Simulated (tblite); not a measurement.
SiF4: geometry relaxation

- system: SiF4
- method: GFN2-xTB geometry optimisation, gas phase (tblite 0.8.0)

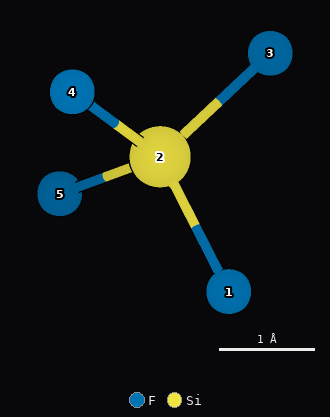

Figure 1. The input geometry (ball-and-stick view, seen at a tilt; atoms are numbered from 1 in the order of the input). Bond lengths as drawn: F–Si 1.65 to 1.71 Å.

Input
```
{"job": {"kind": "relax", "xc": "GFN2-xTB", "basis": "xTB"}, "charge": 0, "multiplicity": 1}
F      1.666200    -0.183800     0.291300
Si     0.002600     0.022700    -0.042800
F     -0.322800     1.603900    -0.389800
F     -0.851500    -0.400200     1.350700
F     -0.477300    -1.036800    -1.243700
```

The first line tells a small driver script what to run in tblite; the rest is the geometry in Å.

Machine: 1 CPU thread, shared host.

Run as:
```bash
OMP_NUM_THREADS=1 python <driver script> task.json out
```

Output
```
step      E/eV     max force
  0    -567.80204    3.534
  1    -568.31061    2.603
  2    -568.42643    3.556
  3    -568.64298    0.901
  4    -568.66051    0.236
  5    -568.66216    0.125
  6    -568.66282    0.137
  7    -568.66529    0.084
  8    -568.66554    0.034
  9    -568.66558    0.019
 10    -568.66560    0.021
 11    -568.66567    0.033
 12    -568.66574    0.038
 13    -568.66580    0.024
 14    -568.66581    0.007
```

Trajectory as extended XYZ (Å, eV, eV/Å), 15 frames, from step=0 to step=14
```
5
Properties=species:S:1:pos:R:3:forces:R:3 step=0 energy=-567.80204
F     1.6662   -0.1838    0.2913   -3.4200   0.4570  -0.7630
Si    0.0026    0.0227   -0.0428    0.3050  -0.6650   0.8150
F    -0.3228    1.6039   -0.3898    0.5680  -2.6340   0.4880
F    -0.8515   -0.4002    1.3507    1.6280   0.8290  -2.6650
F    -0.4773   -1.0368   -1.2437    0.9180   2.0120   2.1250
5
Properties=species:S:1:pos:R:3:forces:R:3 step=1 energy=-568.31061
F     1.6174   -0.1772    0.2804   -2.5220   0.3230  -0.5580
Si    0.0070    0.0132   -0.0312    0.2810  -0.3340   0.4370
F    -0.3146    1.5662   -0.3828    0.4420  -1.9870   0.3620
F    -0.8282   -0.3884    1.3126    1.1120   0.5460  -1.7700
F    -0.4642   -1.0081   -1.2134    0.6860   1.4520   1.5300
5
Properties=species:S:1:pos:R:3:forces:R:3 step=2 energy=-568.42643
F     1.4900   -0.1609    0.2522    3.4900  -0.3710   0.5710
Si    0.0211   -0.0038   -0.0091   -1.2070   1.1000  -1.3680
F    -0.2923    1.4659   -0.3645   -0.1920   1.1050  -0.3540
F    -0.7720   -0.3608    1.2231   -1.6090  -0.7470   2.6060
F    -0.4296   -0.9347   -1.1361   -0.4810  -1.0870  -1.4550
5
Properties=species:S:1:pos:R:3:forces:R:3 step=3 energy=-568.64298
F     1.5601   -0.1694    0.2664   -0.8640   0.1180  -0.2250
Si    0.0079    0.0098   -0.0263    0.3350  -0.3020   0.4250
F    -0.3018    1.5102   -0.3736    0.0860  -0.2740  -0.0270
F    -0.8034   -0.3759    1.2734    0.2740   0.1340  -0.4000
F    -0.4455   -0.9689   -1.1742    0.1690   0.3240   0.2270
5
Properties=species:S:1:pos:R:3:forces:R:3 step=4 energy=-568.66051
F     1.5465   -0.1674    0.2627   -0.2130   0.0380  -0.0940
Si    0.0110    0.0067   -0.0218    0.0410  -0.0910   0.1780
F    -0.2996    1.5019   -0.3732    0.0470  -0.0840  -0.0630
F    -0.7987   -0.3736    1.2664    0.0460   0.0190  -0.0220
F    -0.4419   -0.9618   -1.1685    0.0780   0.1180   0.0010
5
Properties=species:S:1:pos:R:3:forces:R:3 step=5 energy=-568.66216
F     1.5418   -0.1666    0.2607    0.0240   0.0070  -0.0410
Si    0.0114    0.0052   -0.0188   -0.0680  -0.0120   0.0460
F    -0.2984    1.4988   -0.3742    0.0330  -0.0330  -0.0670
F    -0.7975   -0.3730    1.2655   -0.0390  -0.0230   0.1160
F    -0.4400   -0.9587   -1.1676    0.0500   0.0610  -0.0530
5
Properties=species:S:1:pos:R:3:forces:R:3 step=6 energy=-568.66282
F     1.5408   -0.1663    0.2595    0.0500   0.0020  -0.0290
Si    0.0105    0.0046   -0.0172   -0.0670   0.0010   0.0300
F    -0.2975    1.4975   -0.3755    0.0250  -0.0180  -0.0630
F    -0.7978   -0.3732    1.2670   -0.0470  -0.0270   0.1260
F    -0.4387   -0.9569   -1.1682    0.0380   0.0420  -0.0640
5
Properties=species:S:1:pos:R:3:forces:R:3 step=7 energy=-568.66529
F     1.5377   -0.1646    0.2527    0.0790  -0.0170   0.0210
Si    0.0046    0.0012   -0.0078   -0.0370   0.0260  -0.0330
F    -0.2928    1.4915   -0.3843   -0.0100   0.0120  -0.0230
F    -0.8007   -0.3752    1.2790   -0.0270  -0.0180   0.0780
F    -0.4314   -0.9473   -1.1740   -0.0040  -0.0040  -0.0410
5
Properties=species:S:1:pos:R:3:forces:R:3 step=8 energy=-568.66554
F     1.5381   -0.1645    0.2516    0.0240  -0.0140   0.0200
Si    0.0030    0.0008   -0.0063   -0.0030   0.0120  -0.0120
F    -0.2921    1.4907   -0.3864   -0.0150   0.0060  -0.0120
F    -0.8017   -0.3758    1.2825    0.0020  -0.0040   0.0250
F    -0.4301   -0.9455   -1.1758   -0.0080   0.0000  -0.0210
5
Properties=species:S:1:pos:R:3:forces:R:3 step=9 energy=-568.66558
F     1.5384   -0.1647    0.2519   -0.0010  -0.0110   0.0160
Si    0.0029    0.0008   -0.0062    0.0030   0.0010  -0.0040
F    -0.2923    1.4908   -0.3869   -0.0130  -0.0030  -0.0080
F    -0.8017   -0.3759    1.2833    0.0150   0.0020   0.0030
F    -0.4301   -0.9453   -1.1765   -0.0030   0.0090  -0.0070
5
Properties=species:S:1:pos:R:3:forces:R:3 step=10 energy=-568.66560
F     1.5386   -0.1650    0.2523   -0.0130  -0.0080   0.0130
Si    0.0029    0.0009   -0.0063    0.0070  -0.0030   0.0020
F    -0.2926    1.4908   -0.3872   -0.0110  -0.0060  -0.0070
F    -0.8015   -0.3759    1.2837    0.0190   0.0050  -0.0060
F    -0.4302   -0.9451   -1.1768   -0.0010   0.0130  -0.0020
5
Properties=species:S:1:pos:R:3:forces:R:3 step=11 energy=-568.66567
F     1.5388   -0.1661    0.2539   -0.0320  -0.0040   0.0060
Si    0.0030    0.0011   -0.0066    0.0110  -0.0110   0.0100
F    -0.2939    1.4907   -0.3883   -0.0070  -0.0120  -0.0040
F    -0.8002   -0.3758    1.2845    0.0250   0.0090  -0.0200
F    -0.4305   -0.9441   -1.1779    0.0030   0.0180   0.0080
5
Properties=species:S:1:pos:R:3:forces:R:3 step=12 energy=-568.66574
F     1.5386   -0.1677    0.2562   -0.0380   0.0010  -0.0010
Si    0.0033    0.0013   -0.0069    0.0120  -0.0130   0.0140
F    -0.2958    1.4901   -0.3900   -0.0010  -0.0140  -0.0010
F    -0.7980   -0.3756    1.2856    0.0230   0.0090  -0.0250
F    -0.4308   -0.9424   -1.1793    0.0050   0.0170   0.0130
5
Properties=species:S:1:pos:R:3:forces:R:3 step=13 energy=-568.66580
F     1.5380   -0.1692    0.2583   -0.0240   0.0030  -0.0030
Si    0.0035    0.0013   -0.0069    0.0060  -0.0090   0.0090
F    -0.2975    1.4893   -0.3916    0.0020  -0.0080   0.0010
F    -0.7958   -0.3752    1.2865    0.0120   0.0050  -0.0160
F    -0.4309   -0.9404   -1.1806    0.0040   0.0090   0.0090
5
Properties=species:S:1:pos:R:3:forces:R:3 step=14 energy=-568.66581
F     1.5375   -0.1695    0.2587   -0.0070   0.0020  -0.0010
Si    0.0036    0.0012   -0.0068    0.0010  -0.0030   0.0020
F    -0.2979    1.4888   -0.3920    0.0020  -0.0020   0.0010
F    -0.7951   -0.3751    1.2866    0.0030   0.0010  -0.0040
F    -0.4309   -0.9397   -1.1808    0.0010   0.0010   0.0020
```

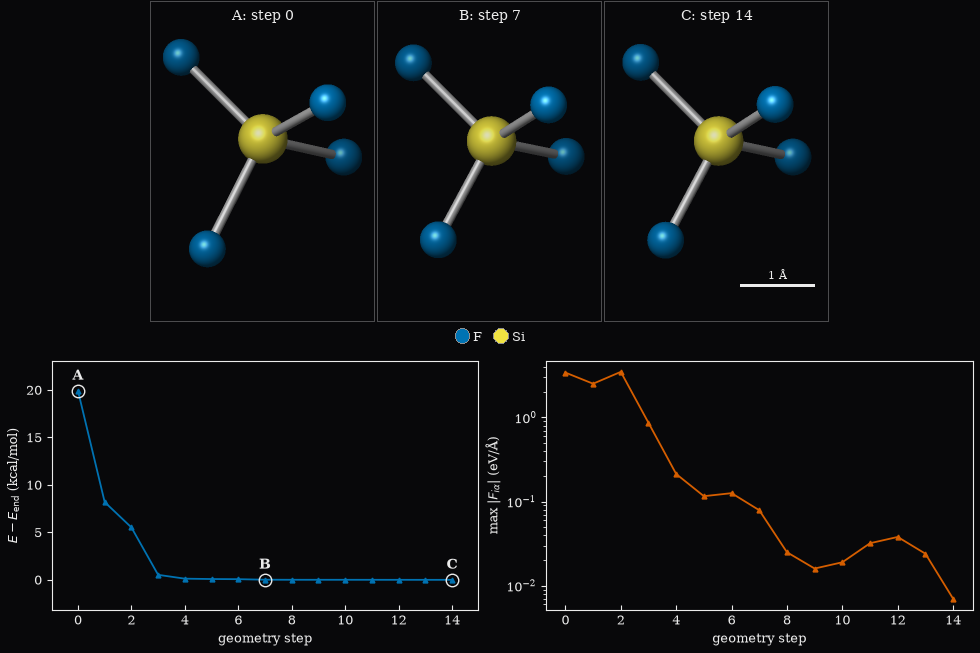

Figure 2. Frames of the relaxation (ball-and-stick view, seen at an oblique angle) above the curves, on which the letters mark them (steps are counted from 0).

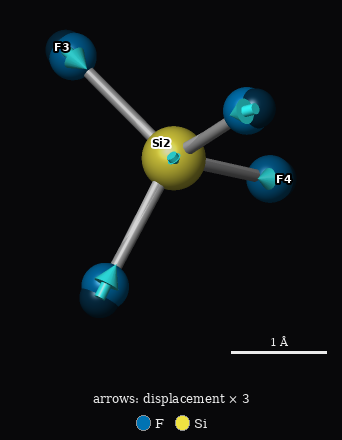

Figure 3. Start (faint) and end (solid) with the displacements as teal arrows, magnified 3 times (ball-and-stick view, seen at an oblique angle). The two geometries are laid on each other by the best rigid fit. The atom that moves furthest after the best rigid fit is F1 (0.13 Å). Largest moves by element: F 0.13 Å, Si 0.04 Å. Among the contacts that change: F1–Si2 1.709 → 1.566 Å, Si2–F4 1.688 → 1.566 Å, Si2–F5 1.672 → 1.566 Å, Si2–F3 1.651 → 1.566 Å. Among the angles that change: F3–Si2–F5 113.5° → 109.4°, F4–Si2–F5 106.8° → 109.5°. After 14 geometry steps the energy has fallen by 19.9 kcal/mol. Largest force component: 3.4 eV/Å at the start, 0.007 eV/Å at the end. (Atoms are counted from 1 in the order of the input.)

Summary

```json
{"quantity": "outcome", "value": "converged"}
{"quantity": "total energy", "value": "−568.6658 eV"}
{"quantity": "peak memory", "value": "0.19 GiB"}
```

The GFN2-xTB geometry optimisation behind this (5 atoms in its input) took 0.07 s of wall time on one thread of Arm Neoverse N1. The machine was shared with other jobs, which can slow a run.
